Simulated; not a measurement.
# The potential across S/Pt(100)

A slab of S/Pt(100) between vacuum on both sides (PBE, 6 × 6 k-points in the plane). The curve is the electrostatic potential energy of an electron, averaged over planes parallel to the surface; zero is the Fermi level.

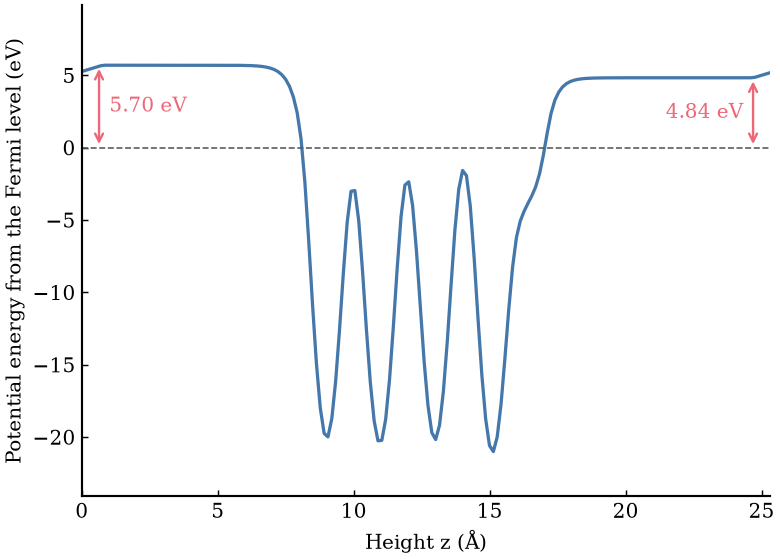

Away from the slab the potential is flat, and its height above the Fermi level is the work function: 4.84 eV on the upper face and 5.70 eV on the lower one. The difference of 0.86 eV is the step that the slab's dipole makes between its two sides. The kink at the cell's edge is the counter-step of the dipole correction. There is one S atom to 15.4 Å² of surface. S sits on the upper face alone, in hollows; whether it would rather sit elsewhere isn't told here. The lower face is bare. Near the atoms the curve depends on how their cores are smoothed; only its flat parts count here. With so few layers the work function can still change by about a tenth of an eV as the slab grows.

Values given without a source come from calculations.

The run (relaxation of atoms and DOS, PBE, Pt8S, 18 atoms, k-mesh 6×6×1, cutoff 420 eV) took 4.2 min on 4 threads of Arm Neoverse V1, shared host.
